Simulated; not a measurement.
**Single-point calculation, with input and output: CH$_{5}$PS**

CH$_{5}$PS, SMILES CSP, set up with UKS TPSS/def2-SVP.

The geometry comes from this level: PBE0-D4/def2-TZVP.

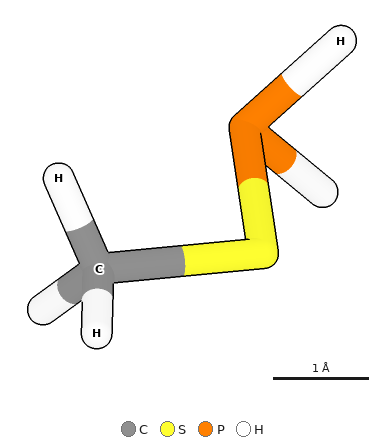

Figure 1. The structure (stick view, seen at a tilt). Bond lengths as drawn: C–H 1.09 Å, C–S 1.81 Å, H–P 1.42 Å and P–S 2.11 Å.

**Input**
```yaml
crystal:
  periodic: [false, false, false]
  atoms:
    - {symbol: C, position_ang: [-0.785937, 1.034891, -0.444545]}
    - {symbol: S, position_ang: [0.213109, 0.387420, 0.918322]}
    - {symbol: P, position_ang: [0.850111, -1.423789, 0.054490]}
    - {symbol: H, position_ang: [-1.621314, 0.373624, -0.671204]}
    - {symbol: H, position_ang: [-0.181544, 1.194231, -1.336632]}
    - {symbol: H, position_ang: [-1.175397, 1.995086, -0.103150]}
    - {symbol: H, position_ang: [2.228961, -1.333497, 0.380655]}
    - {symbol: H, position_ang: [0.564012, -2.285065, 1.146363]}
basis:
  gaussian: {orbitals: def2-SVP}
magnetization: {spin_polarized: true, initial_magnetization: 0}
hamiltonian: {xc: {name: TPSS}}
scf: {lower_state_search: full}
output: {forces: true}
```

Run on 2 threads of Arm Neoverse V1, 23 GiB of memory available, shared host.

Launch command:
```bash
dft run in.yaml --threads 2 --pin off --events-out ev --progress --plain --max-ram 4352MiB
```

**Log**
```
Error: YAML parse error: error: line 15 column 19: hamiltonian.xc: no functional is named "TPSS"; the names, which are not case-sensitive, are SVWN5, SPW92, PBE, PBE0, PBEsol, revPBE, revPBE0, RPBE, rPW86-PBE, HSE06, wPBEh, LC-wPBE, HISS, HF, BLYP, B3LYP, B3LYP5, BHLYP, CAM-B3LYP, r2SCAN, r2SCANh, r2SCAN0, r2SCAN50, B97, wB97, wB97X, wB97X-V, B97M-V, wB97M-V, B2PLYP, B2GP-PLYP, PBE0-DH, PBE-QIDH
  --> <input>:15:19
   |
13 |   gaussian: {orbitals: def2-SVP}
14 | magnetization: {spin_polarized: true, initial_magnetization: 0}
15 | hamiltonian: {xc: {name: TPSS}}
   |                   ^ hamiltonian.xc: no functional is named "TPSS"; the names, which are not case-sensitive, are SVWN5, SPW92, PBE, PBE0, PBEsol, revPBE, revPBE0, RPBE, rPW86-PBE, HSE06, wPBEh, LC-wPBE, HISS, HF, BLYP, B3LYP, B3LYP5, BHLYP, CAM-B3LYP, r2SCAN, r2SCANh, r2SCAN0, r2SCAN50, B97, wB97, wB97X, wB97X-V, B97M-V, wB97M-V, B2PLYP, B2GP-PLYP, PBE0-DH, PBE-QIDH
16 | scf: {lower_state_search: full}
17 | output: {forces: true}
   |
```

**What the run reported**

```tsv
quantity	value
outcome	refused by the program
```

**What went wrong**

The input was spoiled on purpose: method. The program refused the input: “YAML parse error: error: line 15 column 19: hamiltonian.xc: no functional is named "TPSS" …”

Timing: the run behind this (8 atoms in its input) lasted 0.05 s of wall time on 2 threads of Arm Neoverse V1. The machine was shared, so the time is rough. The program was a development build.
